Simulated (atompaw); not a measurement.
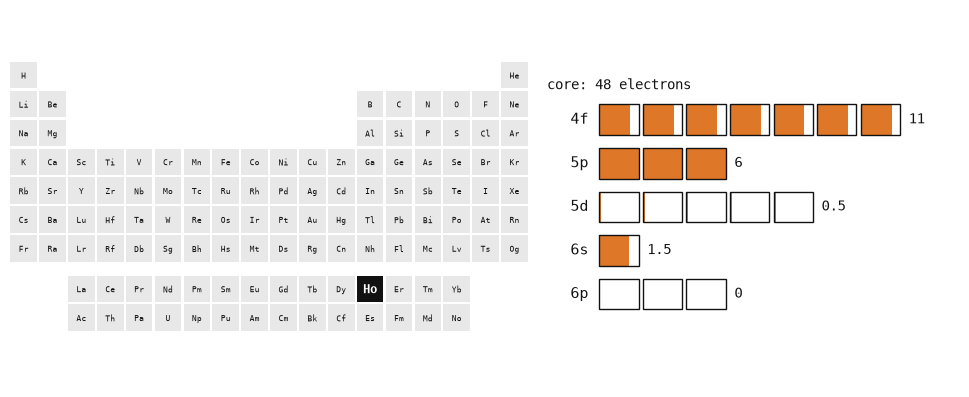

**Figure 1.** Left, the place of holmium in the periodic table; right, the valence shells of the reference configuration: a box for each of the 2l + 1 orbitals, shaded by the share of the shell that is filled, with the electron count at the right.

Ho: pseudopotential generation

- system: holmium (Ho, Z = 67), core [Kr] 4d10 5s2, reference valence 4f11 5p6 5d0.5 6s1.5 6p0, valence charge 19.
- method: PAW (atompaw) potential, PBE, scalar-relativistic, made with atompaw 4.2.0.5

### Input
```
Ho 67
GGA-PBE scalarrelativistic loggrid 2001 logderivrange -4 5 226
6 6 5 4 0 0
6 0 1.5
6 1 0
5 2 0.5
4 3 11
0 0 0
c
c
c
c
c
v
c
c
c
v
v
c
c
v
v
3
3.00 2.95 2.10 1.55
y
0.6
n
n
y
0.4
n
y
0.3
n
custom rrkj gramschmidtortho sinc
bessel
3.00
2.55
2.50
3.00
3.00
3.00
1.20
1.20
```

The lines that ask for output files, and the closing END, are left off the end of the input.

Command:
```bash
atompaw < Ho.input > Ho.log
```

### Output
```
 Completed calculations for Ho (AE)

 Exchange-correlation type: GGA, Perdew-Burke-Ernzerhof

 Radial integration grid is logarithmic
 r0 =   1.0133651E-04 h =   6.7895459E-03   n =      2001 rmax =   8.0000000E+01

 Scalar relativistic calculation

 AEatom converged in  61 iterations
   nz     =  67.00
   delta  =       5.433913116433E-15

 All Electron Orbital energies:
  n  l      occupancy      energy
  1  0      2.0000000E+00 -4.0792221E+03
  2  0      2.0000000E+00 -6.8228642E+02
  3  0      2.0000000E+00 -1.5236617E+02
  4  0      2.0000000E+00 -3.0075211E+01
  5  0      2.0000000E+00 -3.6731048E+00
  6  0      1.5000000E+00 -2.7141499E-01
  2  1      6.0000000E+00 -6.0438782E+02
  3  1      6.0000000E+00 -1.2856605E+02
  4  1      6.0000000E+00 -2.2244577E+01
  5  1      6.0000000E+00 -1.8741279E+00
  6  1      0.0000000E+00 -8.3747085E-02
  3  2      1.0000000E+01 -9.8390550E+01
  4  2      1.0000000E+01 -1.1672145E+01
  5  2      5.0000000E-01 -6.6002267E-02
  4  3      1.1000000E+01 -2.0467004E-01

 Total energy
   Total                    :   -25232.59394500663620

 ---
 Completed calculations for Ho (SC)

 Exchange-correlation type: GGA, Perdew-Burke-Ernzerhof

 Radial integration grid is logarithmic
 r0 =   1.0133651E-04 h =   6.7895459E-03   n =      2001 rmax =   8.0000000E+01

 Scalar relativistic calculation

 SCatom converged in   7 iterations
   nz     =  67.00
   delta  =       3.232849895881E-15

 Valence Electron Orbital energies:
  n  l      occupancy      energy
   6  0      1.5000000E+00 -2.7141498E-01
   5  1      6.0000000E+00 -1.8741279E+00
   6  1      0.0000000E+00 -8.3747085E-02
   5  2      5.0000000E-01 -6.6002270E-02
   4  3      1.1000000E+01 -2.0467004E-01

 Total energy
   Total                    :   -25232.59394500466442
   Valence                  :     -770.54787509732319

 PAW parameters:
       lmax =            3
         rc =    3.0121183536756688
        irc =         1518
   rc_shape =    2.9513841783729271
    rc_vloc =    2.1017768392164835
    rc_core =    1.5589714798519521
   Vloc: truncated form - Vps(r)=A.sin(qr)/r for r<rc
   Projector type: RRKJ pseudization + Gram-Schmidt ortho.
   Sinc^2 compensation charge shape zeroed at   2.9514E+00

 Number of basis functions     8
 No.   n  nodes  l      Energy         Cp coeff         Occ
  1    6    5    0   -0.2714150E+00  0.1000000E+01  0.1500000E+01
  2  999    6    0    0.6000000E+00 -0.2142483E-01  0.0000000E+00
  3    5    3    1   -0.1874128E+01  0.1000000E+01  0.6000000E+01
  4    6    4    1   -0.8374708E-01  0.9541989E+00  0.0000000E+00
  5    5    2    2   -0.6600227E-01  0.1000000E+01  0.5000000E+00
  6  999    3    2    0.4000000E+00  0.9572540E-02  0.0000000E+00
  7    4    0    3   -0.2046700E+00  0.1000000E+01  0.1100000E+02
  8  999    1    3    0.3000000E+00  0.1467539E-01  0.0000000E+00

 Eigenvalues of overlap operator (in the basis of projectors):
    1       -9.25343581E+01
    2        9.04318303E-01
    3        9.15108624E-01
    4        1.36360495E+00
    5        4.00483210E+00
    6        1.27458263E+01
    7        2.08814660E+01
    8        3.07072614E+02

The overlap operator has at least one negative eigenvalue!
It might be not positive definite...
Program is stopping.
This probably means that your projectors are too similar
or that your PAW basis is incomplete.
Advice: try to change your input parameters (f.i. : reference energies).
```

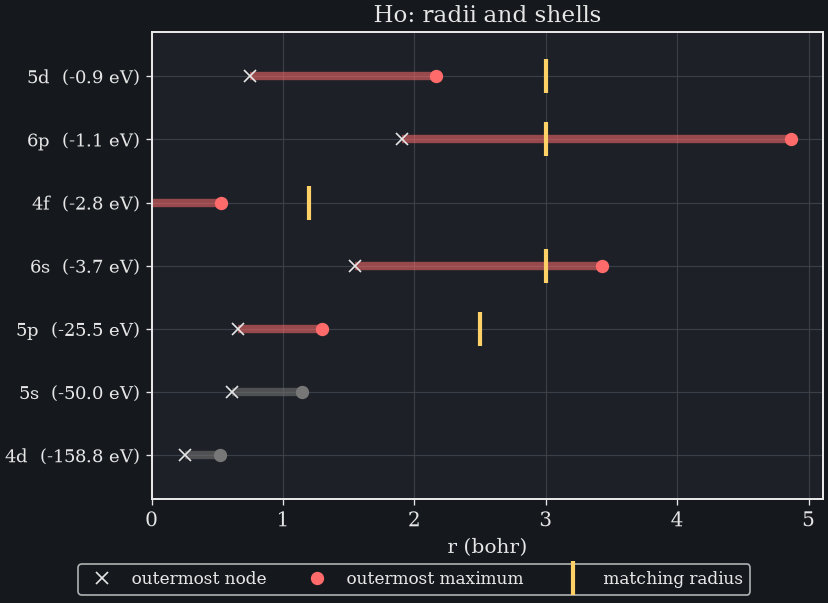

**Figure 2.** Outer shells of the all-electron reference atom: each bar runs from the outermost node (or the nucleus) to the outermost maximum of u(r); the tick is the radius chosen for the pseudo-wave. Shells without a tick have no pseudo-wave of their own. Levels, nodes and maxima are from ld1.x, scalar-relativistic.

- Radii against the shells: 5p: 2.50 bohr, outside the maximum; 6s: 3.00 bohr, between node and maximum; 4f: 1.20 bohr, outside the maximum; 6p: 3.00 bohr, between node and maximum; 5d: 3.00 bohr, outside the maximum.

### Outcome

| quantity | value |
| --- | --- |
| outcome | ended with an error |
| hardware | 1 CPU thread, shared host |
| wall time | 52 s |

### What went wrong

The generator stopped with the message “atompaw: The overlap operator has at least one negative eigenvalue!”. In words: the overlap operator built from these waves and projectors is not positive definite.
